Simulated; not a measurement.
# CH$_{6}$ClFSi$_{2}$ (SMILES C[SiH](Cl)[SiH2]F): what the fields show

```xyz
11

C    -1.2493   -0.8014    0.9468
Si    0.3856    0.0594    0.7206
Cl    1.9321   -1.2750    1.0748
Si    0.7738    0.7863   -1.4745
F    -0.3836    1.8063   -1.9316
H    -1.3455   -1.6436    0.2588
H    -1.3489   -1.1741    1.9686
H    -2.0666   -0.1013    0.7527
H     0.5355    1.1662    1.7013
H     2.0771    1.4897   -1.5881
H     0.7553   -0.3696   -2.4091
```

Geometry: PBE0-D4/def2-TZVP.

All numbers below come from RKS PBE0-D4/def2-TZVPP.

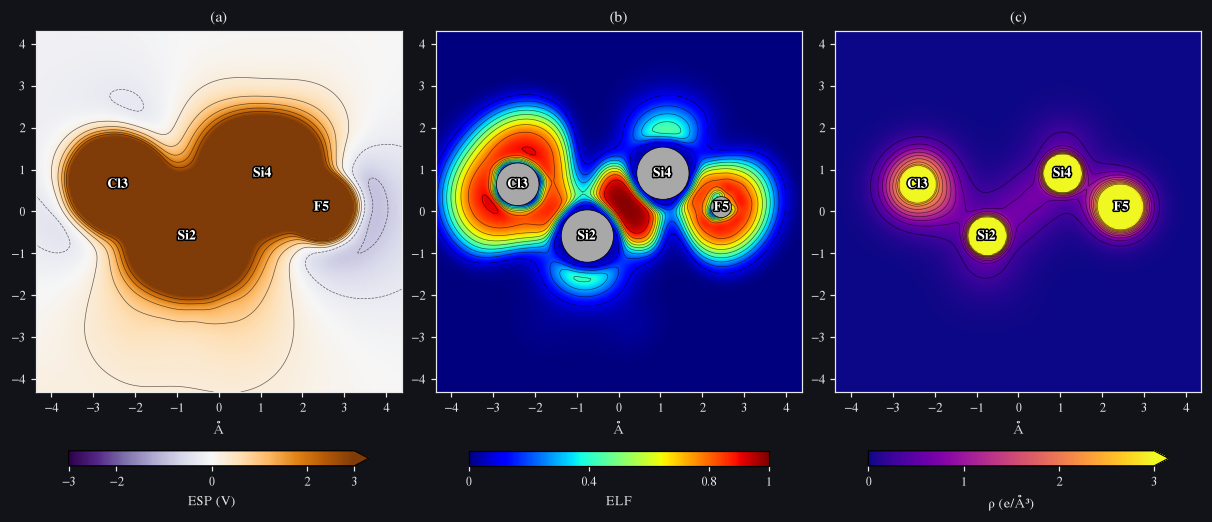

Figure 1. (a) molecular electrostatic potential; (b) electron localisation function; (c) total electron density on the plane of atoms Si2, Si4 and F5. Grey discs cover the atomic cores in the ELF map.

What do the fields say about this system?

- Atoms in the plane: Si, Cl and F.
- Si–F (1.61 Å): ρ is about 1.1 e/Å³ halfway; the ELF peaks at about 0.85 in the valence shell of F, 0.6 Å from its nucleus, and is about 0.50 at the midpoint.
- Si–Cl (2.07 Å): ρ at the midpoint is about 0.87 e/Å³; the ELF peaks at about 0.85 between the atoms; a polar covalent bond.
- Si–Si (2.34 Å): ρ at the midpoint is about 0.67 e/Å³; the ELF peaks at about 1 between the atoms; a shared electron pair.
- The ELF also peaks beside F5 and Cl3, away from the bonds: lone-pair regions.
- In this plane, outside the dense part of the molecule, the potential is most negative (−0.9 V) near F5.

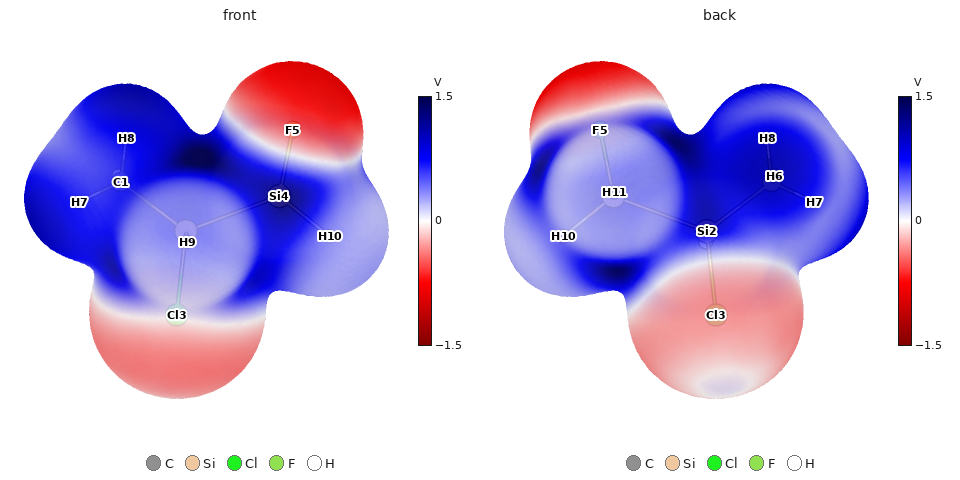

Figure 2. The molecular electrostatic potential painted on the density surface at 0.002 e/bohr³, seen from the front and from behind; red is negative and blue positive.

Describe the electrostatic potential map.

The most negative region (about −0.9 V, or −21 kcal/mol for a unit charge) lies over F5, the most positive (about +1.4 V, or +32 kcal/mol for a unit charge) over Si2 and Si4.

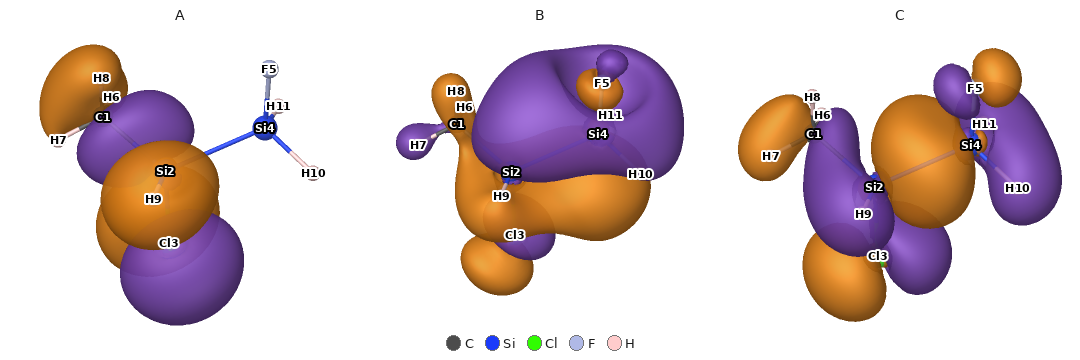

Figure 3. Three frontier orbitals at ±0.06 Å⁻³ᐟ² (orange and purple are the two phases), in no order.

Which picture is the HOMO−1, the HOMO and the LUMO?

A is the HOMO−1 (−8.92 eV). By Hirshfeld shares it lies mainly on Cl3 (about 55 %), Si2 (about 15 %), C1 (about 15 %) and H9 (about 10 %). C is the HOMO (−8.02 eV). By Hirshfeld shares it lies mainly on Si4 (about 25 %), Si2 (about 25 %) and Cl3 (about 20 %). B is the LUMO (−0.89 eV). It lies mainly on Si4 (about 40 %), Si2 (about 25 %), Cl3 (about 10 %) and F5 (about 5 %).

What is the HOMO–LUMO gap?

7.13 eV between the orbital energies.

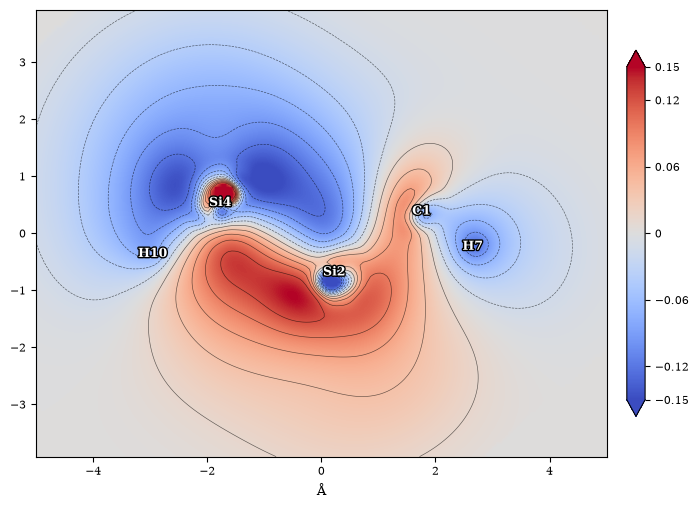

Figure 4. The LUMO on the plane of atoms Si2, C1 and H7 (values in Å⁻³ᐟ²; the overall sign is arbitrary).

What is the character of this orbital?

It lies mainly on Si4 (about 40 %), Si2 (about 25 %), Cl3 (about 10 %) and F5 (about 5 %). Its energy is −0.89 eV.

Cost: the PBE0-D4/def2-TZVPP single point behind this (11 atoms in its input) took 4.8 s on 4 threads of Arm Neoverse V1. The command was `dft run in.yaml --threads 4 --pin off --events-out ev --progress --plain --max-ram 10444MiB`. The host was shared, so the time is rough. The program was a development build.
